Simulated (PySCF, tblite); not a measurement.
# C₅H₁₇BN₂: geometry, infrared bands and NMR shifts, part 2 of 2

tblite 0.8.0 and PySCF 2.14.0. Atoms count from 0. Earlier steps stand in the parts before.

**4. Shielding tensors: PBE0/pcSseg-1**

What the job is given:

```
{"job": {"kind": "nmr", "xc": "PBE0", "basis": "pcSseg-1"}, "charge": 0, "multiplicity": 1}
C      2.055380    -0.507888    -0.999588
N      1.625326     0.864083    -0.859962
C      1.876035     1.353563     0.475813
B      1.018298     1.594848    -1.854351
N     -1.094846    -0.650618     0.678430
C     -1.633352     0.689758     0.564669
C     -1.406417    -1.432918    -0.499970
C     -1.563072    -1.305619     1.881703
H      1.537657    -1.138858    -0.271614
H      3.133297    -0.590948    -0.822842
H      1.836392    -0.866434    -2.001442
H      2.943590     1.292396     0.713749
H      1.556559     2.388592     0.560324
H      1.326415     0.749050     1.203285
H      0.834590     1.101284    -2.902798
H      0.694644     2.702849    -1.642227
H     -1.205215     1.169103    -0.314434
H     -1.353764     1.264266     1.446761
H     -2.731544     0.697697     0.475737
H     -2.490599    -1.569162    -0.642554
H     -0.944061    -2.415776    -0.411539
H     -1.000781    -0.929848    -1.376000
H     -2.657338    -1.433189     1.900493
H     -1.098531    -2.287989     1.959351
H     -1.269596    -0.714100     2.748142
```

Level: GIAO PBE0/pcSseg-1 NMR shielding, non-relativistic, gas phase.

The log of the run:

```text
coarse grid: 19184 points
cycle   1  E = -334.5683796481  dE =  4.647e-01  |g| = 3.962e-01  |ddm| = 3.977e+00
cycle   2  E = -334.5741907249  dE = -5.811e-03  |g| = 3.878e-01  |ddm| = 8.500e-01
cycle   3  E = -334.6132494598  dE = -3.906e-02  |g| = 7.962e-02  |ddm| = 4.551e-01
cycle   4  E = -334.6144093089  dE = -1.160e-03  |g| = 3.132e-02  |ddm| = 7.749e-02
cycle   5  E = -334.6146047241  dE = -1.954e-04  |g| = 7.095e-03  |ddm| = 2.234e-02
cycle   6  E = -334.6146139587  dE = -9.235e-06  |g| = 2.633e-03  |ddm| = 6.684e-03
final grid: 180560 points
cycle   7  E = -334.6595102137  dE = -7.819e-05  |g| = 1.154e-02  |ddm| = 3.979e-02
cycle   8  E = -334.6594959606  dE =  1.425e-05  |g| = 1.397e-02  |ddm| = 2.279e-02
cycle   9  E = -334.6595433449  dE = -4.738e-05  |g| = 1.718e-03  |ddm| = 1.339e-02
cycle  10  E = -334.6595439551  dE = -6.102e-07  |g| = 2.648e-04  |ddm| = 1.348e-03
cycle  11  E = -334.6595439672  dE = -1.209e-08  |g| = 1.004e-04  |ddm| = 2.380e-04
cycle  12  E = -334.6595439692  dE = -1.967e-09  |g| = 4.142e-05  |ddm| = 1.075e-04
cycle  13  E = -334.6595439695  dE = -3.569e-10  |g| = 9.011e-06  |ddm| = 3.190e-05
converged SCF energy = -334.6595439695

GIAO shielding tensors (ppm)
atom      isotropic    diamagn.    paramagn.     s11        s22        s33       span
  0 C      139.458     248.654    -109.196    113.532    121.656    183.186     69.654
  1 N      118.434     325.076    -206.642    -22.139    150.725    226.716    248.854
  2 C      139.747     248.696    -108.948    113.506    122.115    183.622     70.116
  3 B       63.932     199.522    -135.590     31.178     52.810    107.808     76.630
  4 N      229.859     322.421     -92.562    200.255    243.709    245.612     45.357
  5 C      137.932     251.095    -113.163    109.891    117.566    186.339     76.447
  6 C      137.911     250.163    -112.252    110.884    118.311    184.537     73.653
  7 C      138.221     246.348    -108.127    111.922    117.011    185.730     73.809
  8 H       28.348      34.190      -5.842     23.747     28.861     32.436      8.689
  9 H       28.851      29.400      -0.549     25.115     26.707     34.729      9.614
 10 H       28.325      31.890      -3.565     25.961     26.377     32.636      6.675
 11 H       28.879      29.426      -0.548     25.238     26.680     34.718      9.480
 12 H       28.349      31.811      -3.462     25.818     26.389     32.839      7.021
 13 H       28.360      34.174      -5.814     23.727     28.939     32.413      8.686
 14 H       27.080      32.742      -5.661     24.223     27.325     29.693      5.470
 15 H       27.089      32.674      -5.585     24.190     27.333     29.745      5.555
 16 H       29.115      35.527      -6.412     23.707     28.859     34.778     11.071
 17 H       29.345      33.821      -4.476     25.734     27.495     34.806      9.071
 18 H       30.133      31.741      -1.608     26.904     27.604     35.889      8.985
 19 H       30.061      31.145      -1.084     26.918     27.441     35.824      8.906
 20 H       29.365      32.750      -3.385     25.858     26.959     35.277      9.419
 21 H       29.242      34.709      -5.467     24.209     28.860     34.657     10.448
 22 H       30.059      29.085       0.974     27.000     27.172     36.005      9.005
 23 H       29.322      30.515      -1.193     25.093     26.938     35.936     10.842
 24 H       29.318      30.754      -1.436     24.954     27.215     35.784     10.830
```

Wall time 94 s (1 thread of Arm Neoverse N1, shared host); peak memory 1.1 GiB.

The references, computed at this level on geometries of the same kind, shield at (ppm): 1H TMS 31.72, 13C TMS 186.9, 15N NH3 267.7, 11B BF3·OEt2 100.1. Their shielding less the atom's gives the shift. The references are single molecules in the gas phase, so shifts against H2O, NH3, PH3, H3PO4 or CFCl3 are not on the usual liquid scales and can be off by tens of ppm. Each atom is listed at this fixed geometry, with no averaging over motion; a spectrum would average atoms that exchange fast.

| atoms | σ (ppm) | δ (ppm) |
| --- | --- | --- |
| C6 | 137.9 | 49.0 |
| C5 | 137.9 | 49.0 |
| C7 | 138.2 | 48.7 |
| C0 | 139.5 | 47.5 |
| C2 | 139.7 | 47.2 |
| H14 | 27.08 | 4.64 |
| H15 | 27.09 | 4.63 |
| H10 | 28.32 | 3.39 |
| H8 | 28.35 | 3.37 |
| H12 | 28.35 | 3.37 |
| H13 | 28.36 | 3.36 |
| H9 | 28.85 | 2.87 |
| H11 | 28.88 | 2.84 |
| H16 | 29.11 | 2.60 |
| H21 | 29.24 | 2.48 |
| H24 | 29.32 | 2.40 |
| H23 | 29.32 | 2.39 |
| H17 | 29.34 | 2.37 |
| H20 | 29.36 | 2.35 |
| H22 | 30.06 | 1.66 |
| H19 | 30.06 | 1.66 |
| H18 | 30.13 | 1.58 |
| N1 | 118.4 | 149.3 |
| N4 | 229.9 | 37.9 |
| B3 | 63.9 | 36.1 |

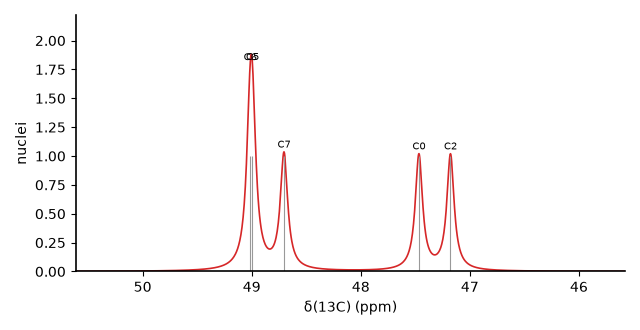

13C lines at the computed shifts, without couplings. Lines are broadened to a width of 0.08 ppm (Lorentzian).

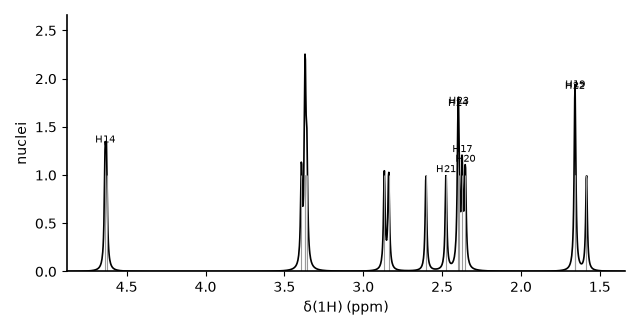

1H lines at the computed shifts, without couplings. Lines are broadened to a width of 0.01 ppm (Lorentzian).

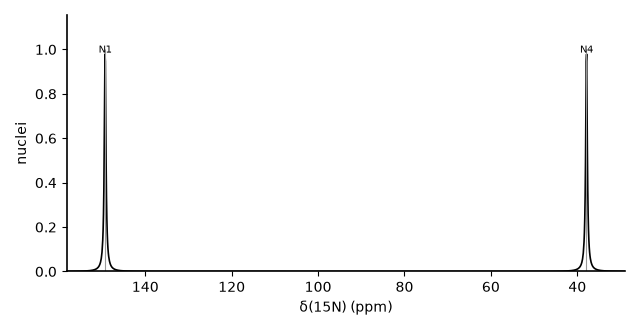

15N lines at the computed shifts, without couplings. Lines are broadened to a width of 0.45 ppm (Lorentzian).

The run also stored atomic charges by several schemes (e):

| atoms | Mulliken | IAO | Hirshfeld | ESP fit |
| --- | --- | --- | --- | --- |
| C0 | -0.08 | -0.30 | -0.06 | -0.31 |
| N1 | -0.61 | -0.18 | -0.08 | 0.05 |
| C2 | -0.08 | -0.30 | -0.06 | -0.31 |
| B3 | 0.10 | -0.08 | 0.07 | 0.02 |
| N4 | -0.60 | -0.25 | -0.08 | 0.07 |
| C5 | -0.12 | -0.30 | -0.07 | -0.31 |
| C6 | -0.12 | -0.30 | -0.07 | -0.40 |
| C7 | -0.10 | -0.30 | -0.07 | -0.51 |

Mulliken charges:

C0 -0.08; N1 -0.61; C2 -0.08; B3 0.10; N4 -0.60; C5 -0.12; C6 -0.12; C7 -0.10; H8 0.13; H9 0.11; H10 0.12; H11 0.11; H12 0.12; H13 0.13; H14 -0.03; H15 -0.02; H16 0.14; H17 0.11; H18 0.09; H19 0.09; H20 0.11; H21 0.13; H22 0.08; H23 0.11; H24 0.11

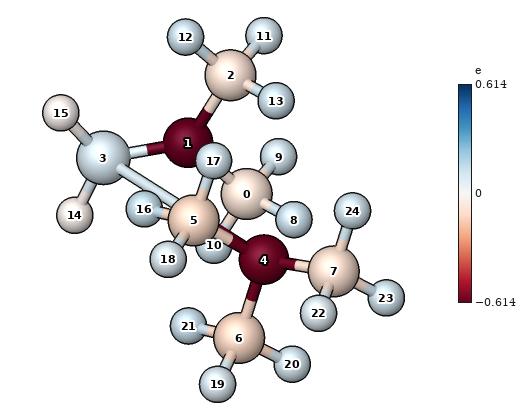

Mulliken charges, as colours on the atoms.

Mayer bond orders: C0–N1 0.95, N1–C2 0.95, N1–B3 1.38, B3–N4 0.00, N4–C5 0.97, N4–C6 0.97, N4–C7 0.98.

Orbitals, density, ELF and potential are computed afterwards from the orbital file.

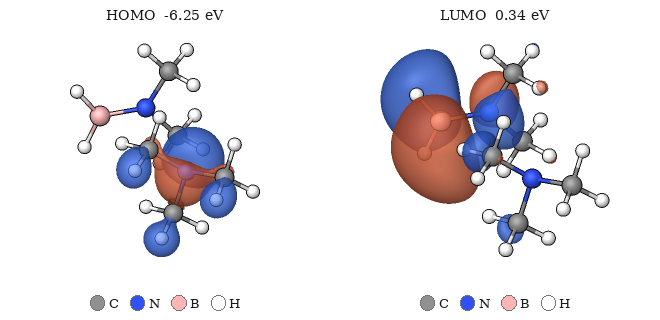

PBE0/pcSseg-1 orbitals near the gap, drawn at the value that encloses 70 % of each; the two colours are the two signs.

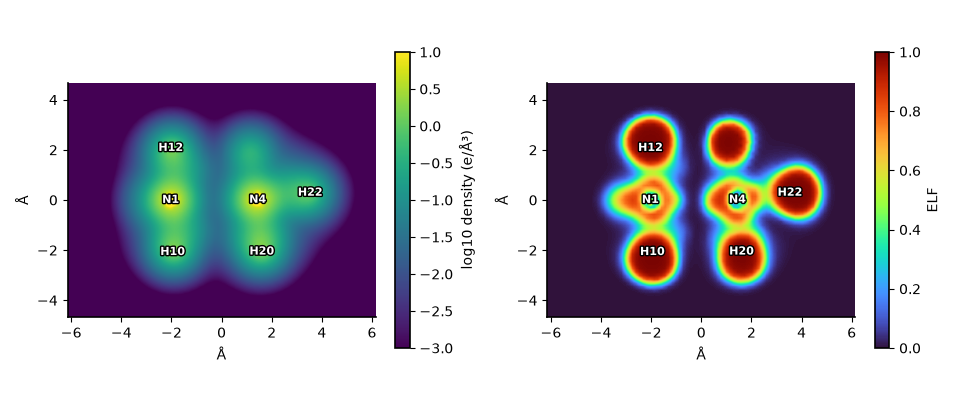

Density (left) and ELF (right) in a plane through or near 6 of the atoms.

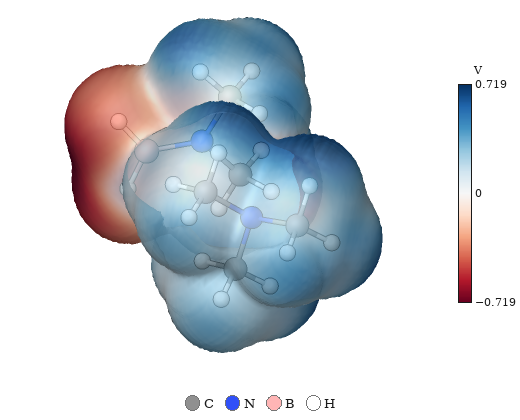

The potential that a unit positive charge feels on the 0.002 e/bohr³ surface, from -0.72 to 0.66 V.

**5. Summary of results**

What follows sums up all 2 parts.

```
                                   quantity                                                                                            value
  strongest single infrared mode (GFN2-xTB)                                                                            2854 cm⁻¹, 248 km/mol
               zero-point energy (GFN2-xTB)                                                                                   138.7 kcal/mol
     13C shifts against TMS (PBE0/pcSseg-1)                                                                 49.0, 49.0, 48.7, 47.5, 47.2 ppm
      1H shifts against TMS (PBE0/pcSseg-1)  4.64, 4.63, 3.39, 3.37, 3.37, 3.36, 2.87, 2.84, 2.60, 2.48, 2.40, 2.39, 2.37, 2.35 ppm and more
     15N shifts against NH3 (PBE0/pcSseg-1)                                                                                  149.3, 37.9 ppm
11B shifts against BF3·OEt2 (PBE0/pcSseg-1)                                                                                         36.1 ppm
      surface potential, least and greatest                                                                               -0.72 V and 0.66 V
```

What this shows: Relaxing lowered the energy by 2.161 eV in 255 steps; the close pair that moved most is B3–N4, from 1.522 to 3.990 Å. All 69 modes are real, so the xTB geometry is a minimum. The strongest single mode, at 2854 cm⁻¹, has its largest shares on H18, H22 and H19 (the list is cut at 3 atoms). Unscaled tight-binding wavenumbers are off by several per cent, some by more. Its intensities can rank the bands wrongly. The structure rearranged or came apart on optimisation; the results belong to the end geometry, not to the formula as drawn. Shifts at one fixed geometry are not the observed spectrum, which averages over the motion. At PBE0/pcSseg-1: The largest span, 249 ppm, is at N1, where the paramagnetic term is -207 ppm.
